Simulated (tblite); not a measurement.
Molecular dynamics of C₈H₁₀ (part 1 of 3)

The run: molecular dynamics of C₈H₁₀, SMILES C[C@]12C=C[C@H](C=C1)C2. Method and program: GFN2-xTB Langevin dynamics, gas phase (tblite 0.8.0).

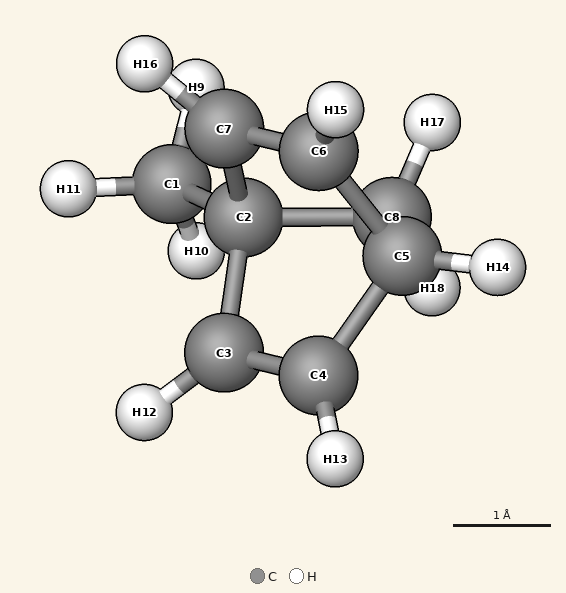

Fig. 1: The starting structure (ball-and-stick view, seen at an oblique angle; atoms are numbered from 1 in the order of the input).

### Input file
```
{"job": {"kind": "md", "xc": "GFN2-xTB", "basis": "xTB", "temperature": 200, "steps": 2000, "every": 50}, "charge": 0, "multiplicity": 1}
C      1.723190    -1.065211     0.623842
C      0.514874    -0.322254     0.100667
C     -0.518009    -1.142686    -0.666975
C     -1.635344    -0.434242    -0.715066
C     -1.367809     0.874551     0.013854
C     -0.332963     1.605704    -0.828605
C      0.782523     0.894320    -0.781015
C     -0.437974     0.342103     1.118721
H      2.365963    -0.393156     1.189302
H      1.413713    -1.878695     1.277356
H      2.297813    -1.482333    -0.200951
H     -0.304130    -2.103003    -1.095799
H     -2.566347    -0.668864    -1.195638
H     -2.241749     1.448205     0.309704
H     -0.539651     2.507069    -1.373866
H      1.719792     1.068540    -1.274295
H      0.038078     1.129645     1.702813
H     -0.920730    -0.373375     1.784296
```

The first line tells a small driver script what to run in tblite; the rest is the geometry in Å.

Launched with:
```bash
OMP_NUM_THREADS=1 python <driver script> task.json out
```

### Log
```
t/fs     T/K      E/eV
    0.0   169.6   -603.28308
   25.0   150.0   -603.02761
   50.0   160.1   -602.98182
   75.0   120.6   -602.91664
  100.0   164.8   -602.92947
  125.0   211.1   -602.98651
  150.0   178.3   -602.91845
  175.0   187.9   -602.93058
  200.0   223.5   -602.98366
  225.0   157.1   -602.83549
  250.0   127.1   -602.79041
  275.0   198.8   -602.85051
  300.0   178.1   -602.80399
  325.0   230.9   -603.01854
  350.0   202.7   -602.94383
  375.0   145.8   -602.97924
  400.0   198.5   -603.00045
  425.0   157.7   -602.99611
  450.0   154.1   -602.93830
  475.0   184.5   -602.87851
  500.0   183.5   -602.83564
  525.0   227.1   -602.80304
  550.0   197.9   -602.83302
  575.0   236.8   -602.85698
  600.0   180.9   -602.82936
  625.0   181.9   -602.90785
  650.0   168.0   -602.73624
  675.0   226.2   -602.91895
  700.0   152.0   -602.72980
  725.0   191.4   -603.00067
  750.0   127.2   -602.86556
  775.0   191.7   -602.93310
  800.0   197.2   -602.93993
  825.0   180.3   -602.94642
  850.0   175.3   -602.96995
  875.0   174.4   -602.98264
  900.0   191.8   -602.83653
  925.0   232.5   -602.89518
  950.0   235.0   -602.88016
  975.0   214.1   -602.81538
 1000.0   132.0   -602.68890
```

### Trajectory as extended XYZ (Å, eV, eV/Å), 41 frames, from step=0 to step=40
```
18
Properties=species:S:1:pos:R:3:forces:R:3 step=0 time_fs=0.0 energy=-603.28308 temperature=169.6
C     1.7232   -1.0652    0.6238    0.0019  -0.0010   0.0012
C     0.5149   -0.3223    0.1007    0.0008  -0.0013   0.0008
C    -0.5180   -1.1427   -0.6670   -0.0013   0.0011  -0.0009
C    -1.6353   -0.4342   -0.7151    0.0042   0.0003   0.0047
C    -1.3678    0.8746    0.0139   -0.0040  -0.0033   0.0000
C    -0.3330    1.6057   -0.8286   -0.0065  -0.0037   0.0004
C     0.7825    0.8943   -0.7810   -0.0024   0.0036   0.0018
C    -0.4380    0.3421    1.1187   -0.0023   0.0014   0.0007
H     2.3660   -0.3932    1.1893   -0.0008  -0.0005  -0.0022
H     1.4137   -1.8787    1.2774    0.0018   0.0002  -0.0032
H     2.2978   -1.4823   -0.2010    0.0014  -0.0005   0.0032
H    -0.3041   -2.1030   -1.0958   -0.0025  -0.0048  -0.0056
H    -2.5663   -0.6689   -1.1956    0.0058   0.0025  -0.0004
H    -2.2417    1.4482    0.3097    0.0031   0.0017   0.0012
H    -0.5397    2.5071   -1.3739    0.0046   0.0002  -0.0012
H     1.7198    1.0685   -1.2743   -0.0003   0.0003  -0.0013
H     0.0381    1.1296    1.7028   -0.0011   0.0018  -0.0019
H    -0.9207   -0.3734    1.7843   -0.0023   0.0020   0.0026
18
Properties=species:S:1:pos:R:3:forces:R:3 step=1 time_fs=25.0 energy=-603.02761 temperature=150.0
C     1.7037   -1.0748    0.7066   -1.2219  -0.5682  -0.6275
C     0.4856   -0.3433    0.1215    0.7456  -0.0056  -0.0334
C    -0.5005   -1.1511   -0.6860   -0.6083   0.1511  -0.0617
C    -1.6228   -0.4512   -0.7746   -0.2622   0.7715   0.2082
C    -1.4089    0.8976   -0.0196    0.9521  -1.1557   0.0632
C    -0.2959    1.5861   -0.8409   -1.3120   0.4952  -0.0544
C     0.7762    0.8352   -0.8137   -0.1031  -0.5519   0.8533
C    -0.4743    0.3351    1.1053    0.0465   0.6893   0.6435
H     2.4939   -0.3901    0.8625    0.7523   0.6304   0.2995
H     1.4319   -1.5638    1.6476    0.1119   0.0718  -0.2590
H     2.0313   -1.8261   -0.0202    0.0143   0.0537   0.2689
H    -0.2696   -2.0595   -1.1930    0.1041  -0.3373   0.0292
H    -2.5315   -0.6566   -1.3282    0.2953  -0.0239   0.2068
H    -2.3288    1.4215    0.2708    0.5755   0.0040  -0.2160
H    -0.4460    2.4801   -1.4141   -0.1323   0.0887  -0.0094
H     1.6719    0.9267   -1.3511    0.8263   0.1924  -0.3585
H     0.0260    1.1344    1.7538   -0.6917  -0.9602  -0.8795
H    -0.9331   -0.4324    1.7464   -0.0921   0.4545  -0.0733
18
Properties=species:S:1:pos:R:3:forces:R:3 step=2 time_fs=50.0 energy=-602.98182 temperature=160.1
C     1.6318   -1.0787    0.8645   -0.3744   0.5661  -0.7614
C     0.4429   -0.3648    0.1267    1.1834  -0.8377   0.0729
C    -0.5448   -1.2293   -0.6667   -0.1647   0.5817   0.2269
C    -1.6499   -0.5107   -0.8135    0.7153   0.8625   0.5925
C    -1.3946    0.8503   -0.1282    0.0979  -0.8167   0.3747
C    -0.3127    1.5435   -0.9222   -0.2244   0.9056  -0.4709
C     0.7937    0.8382   -0.7919    0.8544  -0.5579   0.4100
C    -0.5234    0.3716    1.0617   -0.2274  -0.3187  -0.0902
H     2.5335   -0.4659    0.6870   -0.3270  -0.4257   0.3202
H     1.3781   -1.0910    1.9263    0.2831  -0.0561  -0.1607
H     1.8456   -2.1154    0.5397   -0.3454   0.6900  -0.0099
H    -0.3604   -2.2151   -1.0327    0.2178  -0.1452  -0.0249
H    -2.5524   -0.6921   -1.3325   -0.4369  -0.2968  -0.2964
H    -2.2677    1.4040    0.1593   -0.3837   0.3653  -0.2005
H    -0.4777    2.4797   -1.4712    0.1206  -0.6637   0.2900
H     1.8245    1.0410   -1.1159   -0.8645  -0.2009  -0.0111
H     0.0069    1.1917    1.5654   -0.4422  -0.2594   0.1194
H    -1.0459   -0.3149    1.7674    0.3178   0.6075  -0.3803
18
Properties=species:S:1:pos:R:3:forces:R:3 step=3 time_fs=75.0 energy=-602.91664 temperature=120.6
C     1.5511   -1.0483    0.9522   -0.4883  -0.0914  -0.0796
C     0.4478   -0.3292    0.1693    0.1535  -1.0691   0.9599
C    -0.5069   -1.2148   -0.6164    0.2116  -1.2028  -0.3810
C    -1.6090   -0.5286   -0.8171   -0.9915  -0.0310  -0.7021
C    -1.3880    0.8273   -0.2020   -0.6253  -0.2802   0.8265
C    -0.3136    1.4759   -0.9355    2.0322  -0.2031  -0.8615
C     0.8121    0.7877   -0.7543   -0.4927   0.1652  -0.1368
C    -0.6188    0.3821    1.0357    0.0274  -0.1633   0.0273
H     2.4932   -0.5683    0.7046    0.1486  -0.1869   0.3371
H     1.2870   -0.9277    2.0156    0.5627  -0.2019  -0.3800
H     1.6066   -2.1302    0.7104   -0.0276   0.7366   0.1379
H    -0.2712   -2.2373   -0.9308   -0.0876   0.6492   0.1871
H    -2.5314   -0.7487   -1.3495    0.4667  -0.1612   0.1760
H    -2.2164    1.4656   -0.0739   -1.2857   0.4435   0.2889
H    -0.4465    2.2491   -1.6199   -0.2384   1.1300  -0.7384
H     1.7566    0.8595   -1.2362    0.3394   0.2295  -0.0721
H    -0.2272    1.2277    1.5903    0.0706  -0.0323   0.3187
H    -1.1927   -0.3179    1.6534    0.2242   0.2692   0.0919
18
Properties=species:S:1:pos:R:3:forces:R:3 step=4 time_fs=100.0 energy=-602.92947 temperature=164.8
C     1.5475   -1.0658    1.0309   -0.8232   0.1162  -0.6127
C     0.3950   -0.3687    0.2776    1.0413  -0.1095   0.0531
C    -0.5049   -1.2683   -0.5257   -0.8375   1.3124  -0.1806
C    -1.5665   -0.5475   -0.8810    0.1563  -0.6703   0.0414
C    -1.3813    0.8054   -0.2684   -0.7349   1.3739  -0.2944
C    -0.2182    1.4656   -1.0555    0.1716  -0.1866   0.4808
C     0.8229    0.7111   -0.7372    0.3229   0.1978   0.3003
C    -0.6633    0.4298    1.0579   -0.3708  -0.4459  -1.4328
H     2.5111   -0.6308    0.7935   -0.0287   0.1150   0.2341
H     1.3502   -1.1138    2.0847    0.1026   0.4502   0.5146
H     1.5439   -2.0928    0.7216    0.2844  -0.5933  -0.3379
H    -0.2636   -2.2007   -0.9013    0.4919  -1.5098  -0.2704
H    -2.3661   -0.8736   -1.5273   -0.0017   0.2651   0.1546
H    -2.2764    1.4423   -0.2416    0.1507  -0.2265   0.2525
H    -0.2256    2.3751   -1.6790   -0.3208  -0.9271   0.4835
H     1.8442    0.8008   -1.0538    0.0598  -0.0007  -0.0804
H    -0.2547    1.2784    1.5364    0.3408   0.8196   0.6778
H    -1.2705   -0.1776    1.7239   -0.0045   0.0195   0.0166
18
Properties=species:S:1:pos:R:3:forces:R:3 step=5 time_fs=125.0 energy=-602.98651 temperature=211.1
C     1.4862   -1.1078    1.1564   -0.8739   0.1421  -0.8579
C     0.3862   -0.4320    0.3098    0.5567   0.2101   0.4695
C    -0.5564   -1.3332   -0.4696   -0.2946  -0.0663   0.0445
C    -1.5671   -0.5825   -0.9048    0.6729  -0.1527   0.9977
C    -1.3707    0.8364   -0.3433    0.0266  -0.2556  -0.9018
C    -0.1160    1.3335   -1.0630   -0.4178   0.7026  -1.4078
C     0.9108    0.6051   -0.6763    0.7370  -0.3527  -0.2405
C    -0.6732    0.4935    0.9754   -0.3685  -0.8065   0.8007
H     2.3622   -0.4852    1.1250    0.3125   0.0986   0.2960
H     1.1477   -1.2906    2.1511   -0.1520   0.1966   0.7636
H     1.7240   -2.0841    0.7563    0.1451  -0.1176  -0.3394
H    -0.4202   -2.4106   -0.5450    0.0627   0.5359  -0.2171
H    -2.3939   -0.9240   -1.4633   -0.5830   0.0302  -0.4355
H    -2.2885    1.4682   -0.3941    0.8848  -0.3592   0.2635
H    -0.1111    2.0125   -1.9308   -0.1600  -0.1683   0.8644
H     1.9583    0.6763   -0.9967   -0.7444  -0.1277   0.1787
H    -0.2360    1.3543    1.4606    0.1245   0.2362   0.1292
H    -1.2854   -0.0582    1.7164    0.0714   0.2542  -0.4079
18
Properties=species:S:1:pos:R:3:forces:R:3 step=6 time_fs=150.0 energy=-602.91845 temperature=178.3
C     1.3734   -1.0964    1.2539   -0.1519  -1.4922   0.6463
C     0.3642   -0.4471    0.3520    0.5277  -0.3368  -0.6028
C    -0.5913   -1.3486   -0.4183    1.0856  -1.2333  -0.4197
C    -1.5928   -0.6023   -0.8396    0.4578   0.0775  -0.2810
C    -1.2650    0.8115   -0.3817   -0.5389   0.1098  -0.6602
C    -0.0115    1.2386   -1.1549   -1.1159  -0.3529   1.1747
C     0.9710    0.5005   -0.7103   -0.4189  -0.8591   0.6941
C    -0.7178    0.4310    0.9606    0.5481   0.5852   2.0102
H     1.9949   -0.3290    1.7217    0.0950  -0.3769  -0.1770
H     0.8343   -1.6606    2.0648    0.4594   0.5872  -0.5556
H     1.9695   -1.8900    0.7183   -0.3369   1.1068   0.4290
H    -0.2904   -2.3854   -0.6430   -0.6061   0.6882   0.2225
H    -2.4215   -0.8779   -1.4399   -0.3955  -0.0487  -0.2690
H    -2.0940    1.4852   -0.4172   -0.4606   0.5371  -0.0304
H    -0.0584    2.0309   -1.8200    0.1144   0.9672  -1.1117
H     1.9583    0.4023   -1.0628    0.7451   0.0454  -0.0780
H    -0.3207    1.2230    1.6568   -0.3483  -0.3544  -0.8882
H    -1.4451   -0.1747    1.5342    0.3399   0.3499  -0.1032
18
Properties=species:S:1:pos:R:3:forces:R:3 step=7 time_fs=175.0 energy=-602.93058 temperature=187.9
C     1.2877   -1.1940    1.3366   -1.5420  -0.7507   0.4089
C     0.3349   -0.5257    0.3590   -0.1619  -0.6471  -0.4751
C    -0.6123   -1.4323   -0.4929   -0.7079   2.0229   0.7767
C    -1.5952   -0.6235   -0.9174    0.3134  -1.3756  -0.4592
C    -1.2713    0.7680   -0.4627    0.2243   0.2136  -0.2471
C     0.0214    1.2180   -1.1267    0.5460   0.1389  -0.8799
C     0.9560    0.3767   -0.6726    0.4284   1.0360  -0.6330
C    -0.6912    0.4813    0.9031    0.7633   0.6801   0.9698
H     1.5239   -0.5441    2.1683    0.5565   0.3439  -0.2730
H     0.7316   -2.0108    1.8228    0.0699  -0.0305  -0.1417
H     2.1195   -1.6573    0.8420    0.5123   0.2362  -0.0773
H    -0.5218   -2.4691   -0.5744    0.2308  -0.9856  -0.1874
H    -2.4599   -0.9005   -1.5408    0.6747   0.3104   0.4400
H    -2.0768    1.4440   -0.5224   -0.9272   0.8830  -0.0472
H     0.1001    2.0649   -1.8627   -0.0951  -1.2462   0.9030
H     2.0088    0.3381   -0.9265   -0.2870   0.0289   0.0253
H    -0.1588    1.3761    1.3017   -0.3516  -0.4646  -0.0678
H    -1.3700    0.1411    1.6744   -0.2471  -0.3937  -0.0349
18
Properties=species:S:1:pos:R:3:forces:R:3 step=8 time_fs=200.0 energy=-602.98366 temperature=223.5
C     1.1760   -1.2915    1.3423   -0.4778  -0.6799   1.0977
C     0.3118   -0.5492    0.3866   -0.9370  -0.0893  -0.9970
C    -0.6591   -1.4142   -0.4420    0.1176   0.4498   0.0668
C    -1.5478   -0.5843   -0.9624   -0.4861  -0.2832  -0.3513
C    -1.2741    0.8336   -0.4996    0.7648  -0.5239   0.1508
C     0.0809    1.1444   -1.1866   -0.3784  -0.0469   0.3164
C     1.0076    0.3423   -0.6611   -0.8135   0.6006   0.2058
C    -0.7279    0.4674    0.9205    0.7665   0.5844  -0.9844
H     1.2067   -0.7673    2.2953    0.5573   0.2278  -0.0863
H     0.7978   -2.2887    1.6208   -0.2097   0.2567  -0.3784
H     2.1242   -1.4571    0.8907    0.9322   0.0817   0.0435
H    -0.6198   -2.4803   -0.5786    0.2571   0.1252   0.0569
H    -2.2887   -0.8646   -1.6864   -0.2810   0.1613   0.0295
H    -2.1001    1.5661   -0.5901    0.6597  -0.4480   0.0333
H     0.1491    1.8367   -2.0153    0.1132  -0.1001   0.3106
H     2.0612    0.3837   -0.8487    0.0524  -0.3319  -0.0673
H    -0.2126    1.2944    1.3868    0.0342   0.4232   0.2144
H    -1.4330    0.0570    1.6022   -0.6714  -0.4073   0.3390
18
Properties=species:S:1:pos:R:3:forces:R:3 step=9 time_fs=225.0 energy=-602.83549 temperature=157.1
C     1.1165   -1.3467    1.3721    0.4429   0.2217   0.5946
C     0.2696   -0.5592    0.4147   -1.6419  -0.1874  -1.5970
C    -0.7115   -1.3800   -0.4873    0.5531  -0.1865   0.2064
C    -1.6244   -0.5798   -1.0153    0.4405   0.9804   0.3277
C    -1.2268    0.8449   -0.5553   -0.0160   0.4583   0.7294
C     0.1586    1.1352   -1.1826   -1.8190   0.1648   0.7370
C     0.9923    0.3103   -0.6109    1.0363  -1.1401   0.2443
C    -0.7777    0.4941    0.9018   -0.6084  -1.5453  -1.0926
H     0.9346   -0.9272    2.3674    0.5567  -0.0046  -0.0790
H     0.9175   -2.4073    1.4751   -0.5017  -0.1201  -0.3812
H     2.1724   -1.2931    1.0665   -0.2921   0.2604   0.4098
H    -0.4903   -2.4233   -0.6583   -0.3868   0.0955   0.0473
H    -2.4849   -0.7434   -1.6428    0.3056  -0.1748   0.0223
H    -1.9748    1.6766   -0.6182    0.5226  -0.8711  -0.1731
H     0.2727    1.9422   -1.8466    0.2955   0.3418  -0.7140
H     1.9925    0.0445   -0.9075    0.1591   0.3567   0.1472
H    -0.3196    1.2504    1.4596    0.5402   1.3370   0.6255
H    -1.6267    0.0672    1.4599    0.4132   0.0134  -0.0545
18
Properties=species:S:1:pos:R:3:forces:R:3 step=10 time_fs=250.0 energy=-602.79041 temperature=127.1
C     1.0766   -1.3698    1.3723    0.7761   0.7109   1.3208
C     0.2832   -0.6180    0.3658   -1.1745   0.4053  -1.0181
C    -0.7264   -1.4340   -0.5130   -0.3262   1.4368   0.3669
C    -1.5839   -0.5403   -1.0324    0.1725  -0.7030  -0.0302
C    -1.1897    0.8129   -0.5307    0.3424   1.2003  -0.0970
C     0.1555    1.1335   -1.1425    0.5158   0.0326  -0.6928
C     1.0404    0.3025   -0.5814    0.4799   0.6375  -0.7436
C    -0.7084    0.4883    0.8611   -0.7154  -1.2492   1.4963
H     0.7126   -0.9824    2.3469    0.5608  -0.5791  -0.2185
H     1.0026   -2.4391    1.3542   -0.4397  -0.4310  -0.1458
H     2.1592   -1.1610    1.2815   -0.4961   0.1231   0.1149
H    -0.7460   -2.5028   -0.4782    0.1022  -0.0399  -0.3922
H    -2.3822   -0.5874   -1.7641    0.2119  -0.5204   0.2972
H    -1.8744    1.6592   -0.5805   -0.3399  -0.3209  -0.2696
H     0.2149    1.8567   -1.9751    0.3640  -0.5475   0.8304
H     2.1369    0.3363   -0.6818   -0.8593  -0.3303  -0.0866
H    -0.2149    1.2872    1.4163    0.0193   0.0549  -0.2442
H    -1.5528    0.1047    1.5084    0.8063   0.1199  -0.4879
18
Properties=species:S:1:pos:R:3:forces:R:3 step=11 time_fs=275.0 energy=-602.85051 temperature=198.8
C     1.1172   -1.3932    1.4369    1.2021  -0.5073   0.0822
C     0.3228   -0.6432    0.4273   -1.1447   0.9427  -1.0886
C    -0.6750   -1.4132   -0.4270   -0.3059   0.2735  -1.1365
C    -1.5244   -0.5601   -1.0301    0.8502  -0.4152   0.8384
C    -1.1426    0.8237   -0.5578    1.5444   0.3805   0.8328
C     0.2620    1.1527   -1.1130    0.2689  -2.0209   0.8353
C     1.0733    0.2266   -0.5704   -1.2390   0.9683  -0.3992
C    -0.6673    0.4354    0.8796   -0.0985   1.1389   1.4285
H     0.8611   -1.1706    2.4642   -0.4432  -0.1221   0.0662
H     1.0479   -2.4591    1.2212   -0.1445  -0.0462   0.3545
H     2.1905   -1.1598    1.3699   -0.2176   0.1075  -0.1606
H    -0.5231   -2.4473   -0.6715   -0.2319  -0.1703   0.1887
H    -2.3475   -0.7715   -1.6797    0.0334  -0.0248  -0.1361
H    -1.7902    1.6679   -0.6687   -0.7570   0.0820   0.0438
H     0.5104    1.8870   -1.8400   -0.1087   0.2122  -0.2096
H     2.0740    0.0532   -0.7801    1.4705  -0.1010  -0.2580
H    -0.1580    1.2157    1.5394   -0.5290  -0.4630  -1.1975
H    -1.4807    0.0586    1.5000   -0.1495  -0.2347  -0.0842
18
Properties=species:S:1:pos:R:3:forces:R:3 step=12 time_fs=300.0 energy=-602.80399 temperature=178.1
C     1.1186   -1.4174    1.4622    0.3813  -0.8214  -0.5610
C     0.3222   -0.6826    0.4165   -0.4789   1.3758   0.5833
C    -0.6476   -1.4678   -0.4489   -0.5291   0.9036   0.1973
C    -1.4300   -0.5600   -1.0375   -1.6684  -0.6222  -0.3329
C    -1.0734    0.8264   -0.5183    2.0430  -0.7870  -0.1535
C     0.3666    1.0342   -1.1417   -1.4009   0.9722  -0.0552
C     1.1496    0.1607   -0.5810    1.4671  -1.7725   0.6100
C    -0.6740    0.4682    0.9431    1.3264  -0.7954  -1.3878
H     0.7320   -1.3825    2.4635   -0.7145  -0.2084   0.1800
H     1.2364   -2.4494    1.0989   -0.0684   0.1343   0.5049
H     2.1095   -1.0219    1.5699    0.6179   0.3896  -0.2272
H    -0.7118   -2.5378   -0.4387    0.1517   0.0073  -0.3154
H    -2.3094   -0.7590   -1.7260    1.3509   0.3403   0.8877
H    -1.7295    1.6419   -0.6716   -0.7421   0.5069  -0.2010
H     0.5979    1.7694   -1.9049   -0.2129  -0.2352   0.2526
H     2.2009   -0.1583   -0.7984   -1.1632   0.6779   0.2373
H    -0.1566    1.2395    1.4981    0.2637   0.3259  -0.1856
H    -1.4442    0.0974    1.5880   -0.6235  -0.3918  -0.0336
```

The tblite run behind this (18 atoms in its input) needed 9.8 s of wall time on one thread of Arm Neoverse V2, with a peak memory of 0.18 GiB. The host was shared, so the time is rough.
